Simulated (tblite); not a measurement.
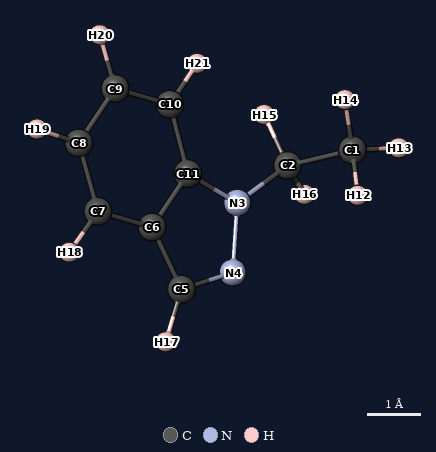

Starting structure of C₉H₁₀N₂. A ball-and-stick model, seen at a tilt.

Computed with tblite 0.8.0, GFN2-xTB geometry optimisation, gas phase.

```xyz
21

C    -2.8834   -0.6443    0.1744
C    -2.0366   -0.2713   -1.0418
N    -0.8947    0.5346   -0.5750
N    -0.8772    1.8800   -0.4873
C     0.3166    2.2937   -0.0206
C     1.0788    1.1564    0.1635
C     2.3760    0.9563    0.6053
C     2.9121   -0.3202    0.7148
C     2.1232   -1.4282    0.3590
C     0.8154   -1.2266   -0.0834
C     0.3065    0.0670   -0.1826
H    -2.8025    0.2338    0.8787
H    -3.9470   -0.7667   -0.1408
H    -2.4796   -1.5830    0.6449
H    -1.6402   -1.2183   -1.4697
H    -2.6850    0.2372   -1.7364
H     0.6175    3.3282    0.1503
H     2.9970    1.7903    0.8862
H     3.9135   -0.5108    1.0602
H     2.5531   -2.4308    0.4481
H     0.2274   -2.0605   -0.3485
```

### Where does the relaxation end?

Over 52 geometry steps the energy falls by 0.555 eV. H13 moves most after the best rigid fit: 0.46 Å. Largest moves by element: H 0.46 Å, C 0.09 Å, N 0.04 Å. Some distances before and after: C1–H12 1.129 → 1.087 Å, N4–C5 1.347 → 1.309 Å, C2–N3 1.474 → 1.436 Å, C5–C6 1.381 → 1.417 Å. Among the angles between lasting bonds that change: N3–C2–H16 114.4° → 107.0°, N4–C5–H17 126.2° → 120.5°, C2–N3–N4 125.2° → 120.5°. Among other motions, torsion angles change about C1–C2 by about 30°. The run took 0.45 s on 2 threads of Intel(R) Xeon(R) Platinum 8488C, on a shared host.

Final geometry:

```xyz
21

C    -2.8651   -0.6473    0.1962
C    -2.0357   -0.1902   -1.0026
N    -0.8617    0.5294   -0.5938
N    -0.8750    1.8662   -0.5190
C     0.2924    2.2557   -0.0732
C     1.1339    1.1415    0.1704
C     2.4370    0.9439    0.6329
C     2.9010   -0.3454    0.7246
C     2.1007   -1.4398    0.3644
C     0.8135   -1.2780   -0.0901
C     0.3314    0.0265   -0.1831
H    -3.1791    0.2146    0.7797
H    -3.7487   -1.1801   -0.1446
H    -2.2819   -1.3059    0.8358
H    -1.7263   -1.0517   -1.6018
H    -2.6248    0.4863   -1.6257
H     0.5047    3.2980    0.0589
H     3.0551    1.7856    0.9073
H     3.9040   -0.5318    1.0794
H     2.5116   -2.4352    0.4494
H     0.2037   -2.1254   -0.3657
```

After the run, drawn alike:

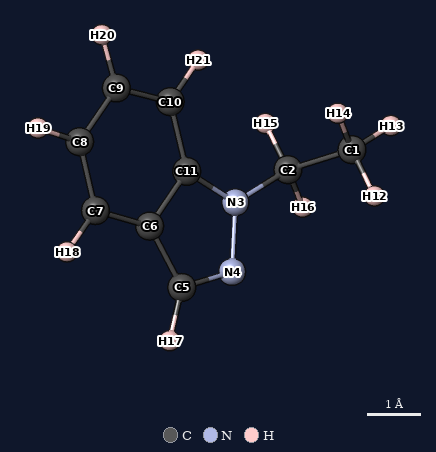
